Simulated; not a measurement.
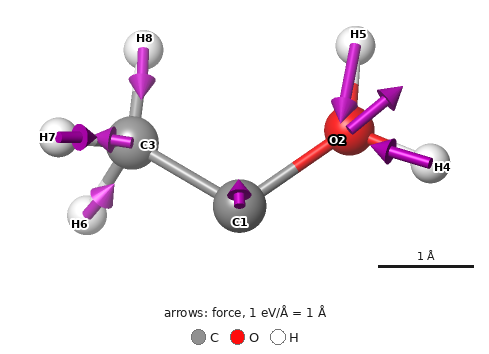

Starting geometry of C2H5O (charge +1) with the computed forces as purple arrows. Style: ball-and-stick. Shown from a free direction.

The calculation used an electronic-structure code, RKS PBE0-D4/def2-TZVP.

The input:
```yaml
crystal:
  periodic: [false, false, false]
  atoms:
    - {symbol: C, position_ang: [-0.330342, -0.694281, -0.415147]}
    - {symbol: O, position_ang: [-0.887340, 0.547815, -0.815220]}
    - {symbol: C, position_ang: [0.661843, -0.448957, 0.602954]}
    - {symbol: H, position_ang: [-1.587733, 0.516853, -1.516953]}
    - {symbol: H, position_ang: [-0.657483, 1.472677, -0.470417]}
    - {symbol: H, position_ang: [0.383008, -1.115158, 1.460382]}
    - {symbol: H, position_ang: [1.591491, -0.964108, 0.246388]}
    - {symbol: H, position_ang: [0.880039, 0.587963, 0.949181]}
basis:
  gaussian: {orbitals: def2-TZVP}
total_charge: 1
hamiltonian: {xc: pbe0, dispersion: d4}
relax: {f_tol: 0.005, max_steps: 200}
```

Launched with:
```bash
dft run in.yaml --threads 2 --pin off --events-out ev --progress --plain --max-ram 4352MiB
```

### What follows when this structure is relaxed?

It isn't relaxed: the largest force vector, on H5, is 0.94 eV/Å. The final displacements follow the starting forces only in part (cosine between the two patterns 0.65). Over 5 geometry steps the energy falls by 0.037 eV. Largest force component: 0.89 eV/Å at the start, 0.0019 eV/Å at the end. The atom that moves furthest after the best rigid fit is H5 (0.037 Å). Largest moves by element: H 0.037 Å, O 0.008 Å, C 0.007 Å. Near-neighbour distances that change, for instance: O2–H5 1.013 → 0.989 Å, C3–H8 1.115 → 1.096 Å, C3–H6 1.121 → 1.104 Å, O2–H4 0.992 → 0.977 Å.

Run time: the PBE0-D4/def2-TZVP run behind this (8 atoms in its input) needed 11 s (wall time) on 2 threads of Arm Neoverse V1. The host was shared, so the time is rough. The program was a development build.
